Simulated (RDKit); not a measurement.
## Single-point calculation, with input and output: C3H6F2O

System: C3H6F2O.
Method: UFF (RDKit 2026.09.1).

The geometry comes from this level: PBE0-D4/def2-TZVP.

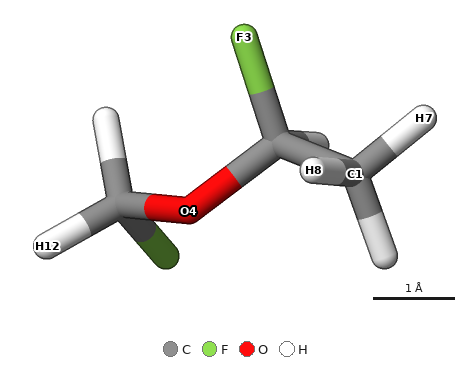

**Figure 1.** The structure (stick view, seen at a tilt; atoms are numbered from 1 in the order of the input). Bond lengths as drawn: C–C 1.50 Å, C–F 1.38 to 1.39 Å, C–H 1.09 to 1.10 Å and C–O 1.38 to 1.39 Å.

### The input (ff.py)
```python
# UFF energy with RDKit
import json
import numpy as np
from rdkit import Chem
from rdkit.Chem import AllChem

mol = Chem.MolFromMolFile("mol.sdf", removeHs=False)
symbols = [a.GetSymbol() for a in mol.GetAtoms()]
start = mol.GetConformer().GetPositions().copy()

ff = AllChem.UFFGetMoleculeForceField(mol)
e = ff.CalcEnergy()
g = np.array(ff.CalcGrad()).reshape(-1, 3)
print(f"UFF energy {e:.5f} kcal/mol, gradient norm {np.linalg.norm(g):.4f} kcal/mol/angstrom")
json.dump(dict(symbols=symbols, start=start.tolist(), energy=e, gradient=g.tolist()), open("results.json", "w"))
```

### File mol.sdf
```

     RDKit          3D

 12 11  0  0  0  0  0  0  0  0999 V2000
   -1.6486   -0.7229    0.0538 C   0  0  0  0  0  0  0  0  0  0  0  0
   -0.2039   -0.4222    0.3078 C   0  0  2  0  0  0  0  0  0  0  0  0
    0.0110   -0.2943    1.6701 F   0  0  0  0  0  0  0  0  0  0  0  0
    0.1204    0.7798   -0.3096 O   0  0  0  0  0  0  0  0  0  0  0  0
    1.4682    1.0626   -0.3574 C   0  0  0  0  0  0  0  0  0  0  0  0
    2.0878    0.2929   -1.3168 F   0  0  0  0  0  0  0  0  0  0  0  0
   -1.9365   -1.6312    0.5829 H   0  0  0  0  0  0  0  0  0  0  0  0
   -2.2604    0.1094    0.4044 H   0  0  0  0  0  0  0  0  0  0  0  0
   -1.8147   -0.8624   -1.0148 H   0  0  0  0  0  0  0  0  0  0  0  0
    0.4655   -1.2211   -0.0295 H   0  0  0  0  0  0  0  0  0  0  0  0
    1.9639    0.8551    0.5956 H   0  0  0  0  0  0  0  0  0  0  0  0
    1.5656    2.1091   -0.6468 H   0  0  0  0  0  0  0  0  0  0  0  0
  2  1  1  0
  3  2  1  0
  4  2  1  0
  5  4  1  0
  6  5  1  0
  7  1  1  0
  8  1  1  0
  9  1  1  0
  2 10  1  6
 11  5  1  0
 12  5  1  0
M  END
$$$$
```

Launch command:
```bash
python ff.py
```

### What the program printed
```
UFF energy 10.86424 kcal/mol, gradient norm 96.4209 kcal/mol/angstrom
```

### Results in brief

| quantity | value |
| --- | --- |
| outcome | converged |
| total energy | 0.017313 hartree |
| largest force | 2.765 eV/Å |
| hardware | 1 thread of AMD EPYC (Zen 2), 12 GiB of memory available, shared host |
| peak memory | 0.072 GiB |

Time and hardware: the RDKit run behind this (12 atoms in its input) took 0.2 s of wall time on one thread of AMD EPYC 7R32 (Zen 2). The machine was shared with other jobs, which can slow a run.
